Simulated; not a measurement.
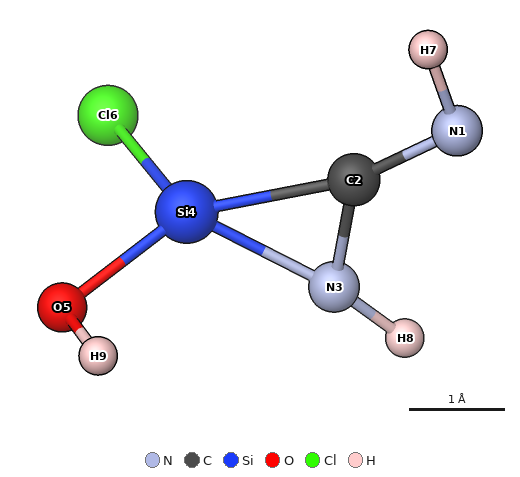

Figure 1. The starting structure (ball-and-stick view, seen at a tilt; atoms are numbered from 1 in the order of the input). Bond lengths as drawn: Cl–Si 2.13 Å, C–N 1.32 to 1.44 Å, C–Si 1.90 Å, H–N 1.06 to 1.08 Å, H–O 1.04 Å, N–Si 1.76 Å and O–Si 1.72 Å.

**Molecular dynamics, with input and output: CH3ClN2OSi (part 1 of 3)**

The run: molecular dynamics of CH3ClN2OSi. Method and program: UKS BLYP-D4/STO-3G.

One setting was made poor on purpose. It belongs to a series of runs on one base structure; here: dynamics from the start. Figures and captions count atoms from 1; the log counts them from 0 in places.

### The input
```yaml
crystal:
  periodic: [false, false, false]
  atoms:
    - { symbol: "N", position_ang: [1.131225, -1.829413, 0.958766] }
    - { symbol: C, position_ang: [0.549753, -0.7858, 0.395825] }
    - { symbol: "N", position_ang: [0.388144, -0.388031, -0.975472] }
    - { symbol: Si, position_ang: [-0.300062, 0.873564, 0.033373] }
    - { symbol: O, position_ang: [-1.896766, 1.384569, -0.353679] }
    - { symbol: Cl, position_ang: [0.743338, 2.730658, 0.098639] }
    - { symbol: H, position_ang: [1.011667, -1.732752, 2.030874] }
    - { symbol: H, position_ang: [0.893424, -0.790908, -1.815214] }
    - { symbol: H, position_ang: [-2.432323, 0.491814, -0.390212] }
magnetization:
  spin_polarized: true
basis:
  gaussian: { orbitals: STO-3G }
hamiltonian:
  xc: blyp
  dispersion: d4
md:
  timestep: 4.0
  n_steps: 40
  ensemble: nve
  temperature: 200.0
  initial_velocities: maxwell_boltzmann
  seed: 129755
```

Run on 1 thread of Intel Xeon (Granite Rapids), 64 GiB of memory available, shared host.

Command:
```bash
dft run input.yaml --threads 1 --pin off --max-ram 2048MiB --backend cpu --events-out ev --progress --plain --runs-dir out
```

### The program's output
```
Engine: dft, x86_64-unknown-linux-gnu
Functional definition: BLYP
  parameter beta = 0.0042
  parameter a = 0.04918
  parameter b = 0.132
  parameter c = 0.2533
  parameter d = 0.349
  exchange = b88_x(beta = beta)
  correlation = lyp_c(a = a, b = b, c = c, d = d)
573 factors; integrals over basis functions are off by at most 1.2e-5 eV
mean field evaluation 1: about -26192.9830 eV, gradient 3.1e1 eV
mean field evaluation 2: about -26127.8481 eV, gradient 9.7e1 eV
mean field evaluation 4: about -26199.3476 eV, gradient 8.5e0 eV
mean field evaluation 8: about -26199.8361 eV, gradient 2.7e-1 eV
mean field evaluation 16: about -26199.7400 eV, gradient 2.5e-5 eV
mean field -26199.73998768 eV, -962.8226857256 hartree, gradient 2.5e-5 eV, S^2 0.000000; 0 other end points of the search recorded, 0 dependent functions left out
the calculation of the forces begins
reference -26199.74026274 eV, -962.8226958340 hartree; 31, 31 occupied and 10, 10 virtual orbitals, 573 factors
md step     0: t =     0.00 fs  T =   200.0 K  F+E_penalty+E_count = -26200.26463596 eV  E_kin = 0.180964 eV  conserved = -26200.08367197 eV  (29 SCF iters)
these checks for a lower state are left out or cut short: starts, cluster_reference, orbital_swaps, neighbouring_geometries, increment
573 factors; integrals over basis functions are off by at most 1.1e-5 eV
mean field -26199.42930464 eV, -962.8112683347 hartree, gradient 2.6e-5 eV, S^2 0.000000; 0 other end points of the search recorded, 0 dependent functions left out
[... from here on the field's lines of each further geometry are left out, up to the last ...]
md step     1: t =     4.00 fs  T =   446.1 K  F+E_penalty+E_count = -26199.95483036 eV  E_kin = 0.403644 eV  conserved = -26199.55118639 eV  (30 SCF iters, 7 dispersion substeps)
md step     2: t =     8.00 fs  T =  1946.5 K  F+E_penalty+E_count = -26196.60185013 eV  E_kin = 1.761272 eV  conserved = -26194.84057790 eV  (39 SCF iters, 9 dispersion substeps)
md step     3: t =    12.00 fs  T = 42913.3 K  F+E_penalty+E_count = -26188.14806308 eV  E_kin = 38.828840 eV  conserved = -26149.31922342 eV  (126 SCF iters, 15 dispersion substeps)
md step     4: t =    16.00 fs  T = 230067.4 K  F+E_penalty+E_count = -26181.41234373 eV  E_kin = 208.169592 eV  conserved = -25973.24275141 eV  (56 SCF iters, 57 dispersion substeps)
md step     5: t =    20.00 fs  T = 473542.8 K  F+E_penalty+E_count = -26184.55028936 eV  E_kin = 428.470984 eV  conserved = -25756.07930502 eV  (82 SCF iters, 111 dispersion substeps)
md step     6: t =    24.00 fs  T = 471593.7 K  F+E_penalty+E_count = -26182.79360111 eV  E_kin = 426.707367 eV  conserved = -25756.08623346 eV  (53 SCF iters, 149 dispersion substeps)
md step     7: t =    28.00 fs  T = 469009.9 K  F+E_penalty+E_count = -26180.30114054 eV  E_kin = 424.369558 eV  conserved = -25755.93158286 eV  (71 SCF iters, 149 dispersion substeps)
md step     8: t =    32.00 fs  T = 468050.3 K  F+E_penalty+E_count = -26179.22885357 eV  E_kin = 423.501287 eV  conserved = -25755.72756632 eV  (90 SCF iters, 149 dispersion substeps)
md step     9: t =    36.00 fs  T = 468394.7 K  F+E_penalty+E_count = -26180.05915382 eV  E_kin = 423.812861 eV  conserved = -25756.24629273 eV  (426 SCF iters, 149 dispersion substeps)
md step    10: t =    40.00 fs  T = 468407.5 K  F+E_penalty+E_count = -26178.04961186 eV  E_kin = 423.824476 eV  conserved = -25754.22513585 eV  (86 SCF iters, 149 dispersion substeps)
md step    11: t =    44.00 fs  T = 470331.3 K  F+E_penalty+E_count = -26177.42029633 eV  E_kin = 425.565206 eV  conserved = -25751.85508971 eV  (106 SCF iters, 149 dispersion substeps)
md step    12: t =    48.00 fs  T = 466863.3 K  F+E_penalty+E_count = -26174.24011119 eV  E_kin = 422.427272 eV  conserved = -25751.81283924 eV  (150 SCF iters, 149 dispersion substeps)
md step    13: t =    52.00 fs  T = 465325.2 K  F+E_penalty+E_count = -26172.91138980 eV  E_kin = 421.035536 eV  conserved = -25751.87585403 eV  (133 SCF iters, 149 dispersion substeps)
md step    14: t =    56.00 fs  T = 464667.4 K  F+E_penalty+E_count = -26172.34063616 eV  E_kin = 420.440311 eV  conserved = -25751.90032517 eV  (152 SCF iters, 149 dispersion substeps)
md step    15: t =    60.00 fs  T = 464421.1 K  F+E_penalty+E_count = -26172.12855257 eV  E_kin = 420.217506 eV  conserved = -25751.91104645 eV  (178 SCF iters, 149 dispersion substeps)
md step    16: t =    64.00 fs  T = 464430.2 K  F+E_penalty+E_count = -26172.12764124 eV  E_kin = 420.225723 eV  conserved = -25751.90191788 eV  (227 SCF iters, 149 dispersion substeps)
md step    17: t =    68.00 fs  T = 464855.5 K  F+E_penalty+E_count = -26172.49368295 eV  E_kin = 420.610550 eV  conserved = -25751.88313330 eV  (250 SCF iters, 149 dispersion substeps)
md step    18: t =    72.00 fs  T = 465977.5 K  F+E_penalty+E_count = -26173.50583077 eV  E_kin = 421.625747 eV  conserved = -25751.88008329 eV  (329 SCF iters, 149 dispersion substeps)
md step    19: t =    76.00 fs  T = 468145.6 K  F+E_penalty+E_count = -26175.41972487 eV  E_kin = 423.587474 eV  conserved = -25751.83225061 eV  (337 SCF iters, 149 dispersion substeps)
md step    20: t =    80.00 fs  T = 470086.5 K  F+E_penalty+E_count = -26178.12664126 eV  E_kin = 425.343687 eV  conserved = -25752.78295450 eV  (368 SCF iters, 149 dispersion substeps)
md step    21: t =    84.00 fs  T = 473431.3 K  F+E_penalty+E_count = -26172.97234929 eV  E_kin = 428.370149 eV  conserved = -25744.60045475 eV  (375 SCF iters, 149 dispersion substeps)
md step    22: t =    88.00 fs  T = 489636.7 K  F+E_penalty+E_count = -26172.31558203 eV  E_kin = 443.033106 eV  conserved = -25729.28073027 eV  (395 SCF iters, 149 dispersion substeps)
md step    23: t =    92.00 fs  T = 486685.0 K  F+E_penalty+E_count = -26170.27450805 eV  E_kin = 440.362277 eV  conserved = -25729.91048578 eV  (419 SCF iters, 147 dispersion substeps)
md step    24: t =    96.00 fs  T = 486078.4 K  F+E_penalty+E_count = -26169.82863584 eV  E_kin = 439.813418 eV  conserved = -25730.01347187 eV  (680 SCF iters, 147 dispersion substeps)
md step    25: t =   100.00 fs  T = 485494.1 K  F+E_penalty+E_count = -26169.30206041 eV  E_kin = 439.284800 eV  conserved = -25730.01551468 eV  (386 SCF iters, 147 dispersion substeps)
md step    26: t =   104.00 fs  T = 484743.8 K  F+E_penalty+E_count = -26168.61311220 eV  E_kin = 438.605884 eV  conserved = -25730.00548264 eV  (236 SCF iters, 147 dispersion substeps)
md step    27: t =   108.00 fs  T = 483954.5 K  F+E_penalty+E_count = -26167.88969494 eV  E_kin = 437.891679 eV  conserved = -25729.99626995 eV  (290 SCF iters, 147 dispersion substeps)
md step    28: t =   112.00 fs  T = 483213.0 K  F+E_penalty+E_count = -26167.20753342 eV  E_kin = 437.220743 eV  conserved = -25729.98504489 eV  (470 SCF iters, 147 dispersion substeps)
md step    29: t =   116.00 fs  T = 482601.8 K  F+E_penalty+E_count = -26166.64915631 eV  E_kin = 436.667720 eV  conserved = -25729.97969071 eV  (328 SCF iters, 147 dispersion substeps)
md step    30: t =   120.00 fs  T = 482146.9 K  F+E_penalty+E_count = -26166.23934466 eV  E_kin = 436.256141 eV  conserved = -25729.98145824 eV  (270 SCF iters, 147 dispersion substeps)
md step    31: t =   124.00 fs  T = 481809.3 K  F+E_penalty+E_count = -26165.93765035 eV  E_kin = 435.950684 eV  conserved = -25729.98522100 eV  (608 SCF iters, 147 dispersion substeps)
md step    32: t =   128.00 fs  T = 481537.6 K  F+E_penalty+E_count = -26165.69397274 eV  E_kin = 435.704822 eV  conserved = -25729.98740511 eV  (489 SCF iters, 147 dispersion substeps)
md step    33: t =   132.00 fs  T = 481300.6 K  F+E_penalty+E_count = -26165.48070231 eV  E_kin = 435.490408 eV  conserved = -25729.98854891 eV  (366 SCF iters, 79 dispersion substeps)
md step    34: t =   136.00 fs  T = 481084.4 K  F+E_penalty+E_count = -26165.28584902 eV  E_kin = 435.294739 eV  conserved = -25729.98936475 eV  (362 SCF iters, 79 dispersion substeps)
md step    35: t =   140.00 fs  T = 480883.7 K  F+E_penalty+E_count = -26165.10432591 eV  E_kin = 435.113142 eV  conserved = -25729.98943835 eV  (356 SCF iters, 79 dispersion substeps)
md step    36: t =   144.00 fs  T = 480742.3 K  F+E_penalty+E_count = -26165.24506935 eV  E_kin = 434.985216 eV  conserved = -25729.99755074 eV  (5118 SCF iters, 79 dispersion substeps)
md step    37: t =   148.00 fs  T = 480634.8 K  F+E_penalty+E_count = -26165.14820790 eV  E_kin = 434.887981 eV  conserved = -25729.99777846 eV  (625 SCF iters, 79 dispersion substeps)
md step    38: t =   152.00 fs  T = 480523.0 K  F+E_penalty+E_count = -26165.04778929 eV  E_kin = 434.786796 eV  conserved = -25729.99854421 eV  (339 SCF iters, 79 dispersion substeps)
md step    39: t =   156.00 fs  T = 480418.4 K  F+E_penalty+E_count = -26164.95142815 eV  E_kin = 434.692206 eV  conserved = -25729.99677343 eV  (298 SCF iters, 79 dispersion substeps)
the calculation of the forces begins
reference -26164.75301510 eV, -961.5369381982 hartree; 31, 31 occupied and 10, 10 virtual orbitals, 516 factors
516 factors; integrals over basis functions are off by at most 7.2e-6 eV
mean field evaluation 2592: about -26131.6445 eV, gradient 1.2e1 eV
mean field evaluation 2624: about -26123.2899 eV, gradient 1.3e1 eV
mean field evaluation 2656: about -26164.7523 eV, gradient 2.6e-4 eV
mean field evaluation 2688: about -26164.7182 eV, gradient 6.4e-1 eV
mean field evaluation 2720: about -26163.9356 eV, gradient 1.0e0 eV
mean field evaluation 2752: about -26164.0213 eV, gradient 2.3e0 eV
mean field evaluation 2784: about -26164.6981 eV, gradient 4.4e-1 eV
mean field evaluation 2816: about -26164.5681 eV, gradient 2.0e-1 eV
mean field evaluation 2848: about -26163.7790 eV, gradient 2.5e-1 eV
mean field evaluation 2880: about -26164.7524 eV, gradient 2.6e-3 eV
mean field evaluation 2912: about -26164.7521 eV, gradient 7.7e-4 eV
mean field -26164.75231384 eV, -961.5369124274 hartree, gradient 2.8e-10 eV, S^2 7.381472; 13 other end points of the search recorded, 0 dependent functions left out
the calculation of the forces begins
reference -26164.75301510 eV, -961.5369381982 hartree; 31, 31 occupied and 10, 10 virtual orbitals, 516 factors
md step    40: t =   160.00 fs  T = 480342.7 K  F+E_penalty+E_count = -26164.88078471 eV  E_kin = 434.623696 eV  conserved = -25729.99463954 eV  (1423 SCF iters, 79 dispersion substeps)
```

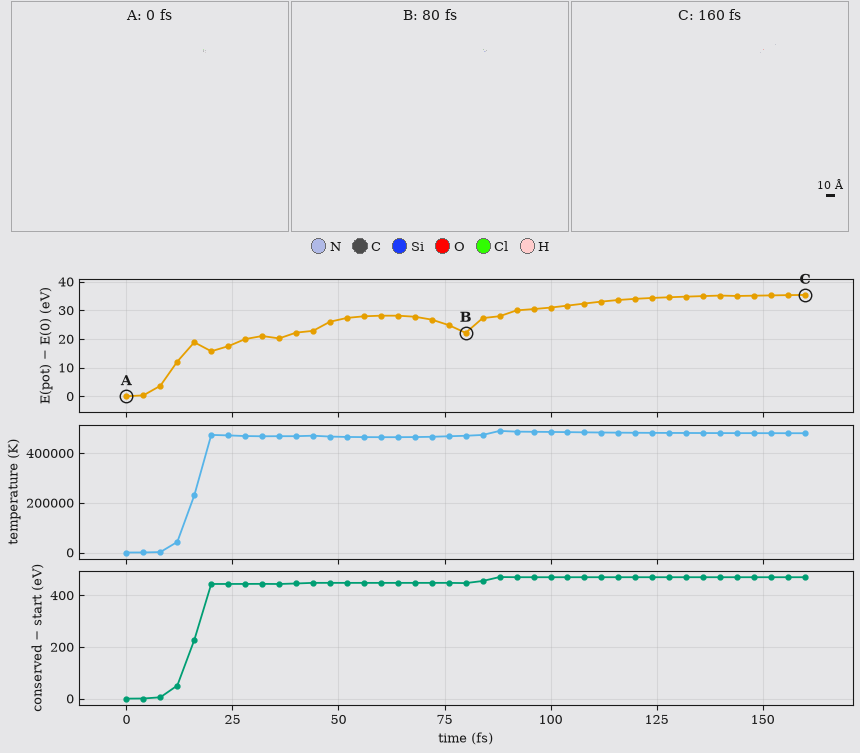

Figure 2. Frames of the molecular dynamics (ball-and-stick, seen at a tilt) above the curves, on which the letters mark them. The trajectory kept here has 41 frames over 160 fs. The temperature starts at 200 K, ranges from 200 to 489637 K and averages 481779 K over the second half. The potential energy ends 35.384 eV above its first value. The conserved quantity stays within 470 eV. After an unweighted best fit of the last frame on the first, the root-mean-square displacement is 129.40 Å, and H7 has moved furthest (296.04 Å).

```
Total energy: -26164.88148597 eV, -961.5416594158 hartree
Atom 0 at     5.688135    -4.535980   -17.306833 Å, force    -0.000026    -0.000020     0.000002 eV/Å
Atom 1 at    -1.918082     0.246607   -10.449817 Å, force     0.000044     0.000037     0.000126 eV/Å
Atom 2 at    -0.911383     3.964574     5.056886 Å, force     0.003177    -0.001742    -0.005596 eV/Å
Atom 3 at     1.663053     1.199008     1.086962 Å, force     0.019314     1.651261    -0.387714 eV/Å
Atom 4 at     3.818994     4.227766     0.644522 Å, force    -1.179232    -0.121492    -0.124306 eV/Å
Atom 5 at     1.326071     4.500827     0.255263 Å, force     1.156730    -1.528042     0.517489 eV/Å
Atom 6 at   -82.692099    72.234703   303.658839 Å, force    -0.000002    -0.000002     0.000000 eV/Å
Atom 7 at    20.182510   -18.608009   -44.509005 Å, force    -0.000002    -0.000003     0.000001 eV/Å
Atom 8 at  -119.786870  -207.282720   -10.807097 Å, force    -0.000003     0.000003    -0.000002 eV/Å
Dipole moment:     0.220740    -1.231487     0.322130 e Å
```

### Trajectory as extended XYZ (Å, eV, eV/Å), 41 frames, from step=0 to step=40
```
9
Properties=species:S:1:pos:R:3:forces:R:3 step=0 time_fs=0.0 energy=-26200.26464 temperature=200.0
N     1.1312   -1.8294    0.9588   -0.0009  -0.0010   0.0161
C     0.5498   -0.7858    0.3958    0.0033  -0.0015   0.0094
N     0.3881   -0.3880   -0.9755   -0.0023   0.0164  -0.0008
Si   -0.3001    0.8736    0.0334   -0.0015  -0.0109  -0.0129
O    -1.8968    1.3846   -0.3537    0.0015  -0.0066   0.0025
Cl    0.7433    2.7307    0.0986    0.0008   0.0026   0.0005
H     1.0117   -1.7328    2.0309    0.0012  -0.0035  -0.0103
H     0.8934   -0.7909   -1.8152   -0.0034  -0.0012  -0.0039
H    -2.4323    0.4918   -0.3902    0.0014   0.0056  -0.0006
9
Properties=species:S:1:pos:R:3:forces:R:3 step=1 time_fs=4.0 energy=-26199.95483 temperature=446.1
N     1.1180   -1.8080    0.9797    0.5542  -0.0238  -5.4439
C     0.5724   -0.7757    0.3753    0.1149  -0.7782   1.6224
N     0.3782   -0.3843   -0.9670    0.8252  -0.4772  -2.4563
Si   -0.2960    0.8705    0.0247   -0.4774   0.6341   0.4841
O    -1.9022    1.3807   -0.3498    0.6906   0.7162   0.0421
Cl    0.7443    2.7231    0.1026    0.0711   0.1024  -0.0512
H     1.0073   -1.8178    1.9580   -0.6169   0.3712   4.6865
H     0.8567   -0.7631   -1.8770   -0.5189   0.2974   1.1851
H    -2.4014    0.4916   -0.3813   -0.6427  -0.8421  -0.0688
```

Time and hardware: the BLYP-D4/STO-3G dynamics run behind this (9 atoms in its input) took 6 min on one thread of Intel Xeon 6975P-C (Granite Rapids). The machine was shared, so the time is rough. The program was a development build.
